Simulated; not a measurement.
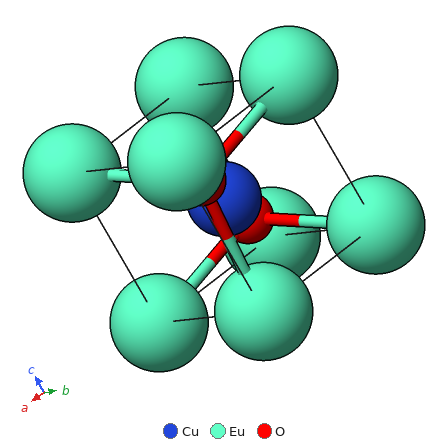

System: EuCuO₂, space group R-3m (No. 166) (cell built by us, not taken from a database). The picture shows the cell.

Structure:
```yaml
crystal:
  lattice:
    - [1.75604, 1.01385, 4.83422]
    - [-1.75604, 1.01385, 4.83422]
    - [0.00000, -2.02770, 4.83422]
  atoms:
    - { symbol: Cu, position: [0.50000, 0.50000, 0.50000] }
    - { symbol: Eu, position: [0.00000, 0.00000, 0.00000] }
    - { symbol: O, position: [0.24767, 0.24767, 0.24767] }
    - { symbol: O, position: [0.75233, 0.75233, 0.75233] }
```

Input of one of the runs behind the figure:
```
crystal:
  lattice:
    - [1.7560435918, 1.0138522404, 4.8342225936]
    - [-1.7560435918, 1.0138522404, 4.8342225936]
    - [0.0, -2.0277044809, 4.8342225936]
  atoms:
    - { symbol: Cu, position: [0.5, 0.5, 0.5] }
    - { symbol: Eu, position: [0.0, 0.0, 0.0] }
    - { symbol: O, position: [0.2476720224, 0.2476720224, 0.2476720224] }
    - { symbol: O, position: [0.7523279776, 0.7523279776, 0.7523279776] }
basis:
  ecutwfc: 420
  ecutrho_ratio: 4
kpoints:
  mp_grid: { grid: [12, 12, 12] }
hamiltonian:
  xc: pbe
scf:
  occupations: { method: gaussian, width: 0.05 }
output:
  forces: true
  stress: true
  eigenvalues: true
```

Command:
```bash
dft run input.yaml --threads 2 --pin off --max-ram 2662MiB --backend cpu --events-out ev --progress --plain --runs-dir out
```

Computed with an electronic-structure code: plane-wave density functional theory, PAW datasets, Gaussian smearing 0.05 eV: magnetic starts at the geometry given; energies counted from the first row's state on a like mesh; signs (u up, d down) over the magnetic atoms in order. Level: PBE, collinear spin.

PAW set soft_2; wave cutoff 420 eV; k mesh of first row 12×12×12.

Predict the energy relative to the first start of each magnetic start. The cases: ferromagnetic (signs u); no spin polarisation.

Among these starts the lowest is ferromagnetic (signs u); no spin polarisation is 1560 meV/atom higher. The largest moment, in μB, is 6.161 for ferromagnetic (signs u) and 0.000 for no spin polarisation. The pressure, in GPa, is −0.01 for ferromagnetic (signs u) and −5.94 for no spin polarisation.

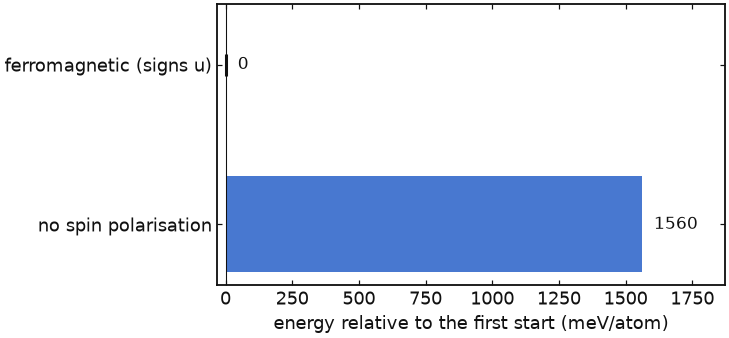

Wall times with 4 atoms in the input, where recorded: PBE single point, 22 s; PBE cell relaxation, 95 s. They ran on 2 threads of Intel Xeon Platinum 8259CL (Skylake/Cascade Lake). Each time covers all that its run computed. The hosts were shared, and the program was a development build.
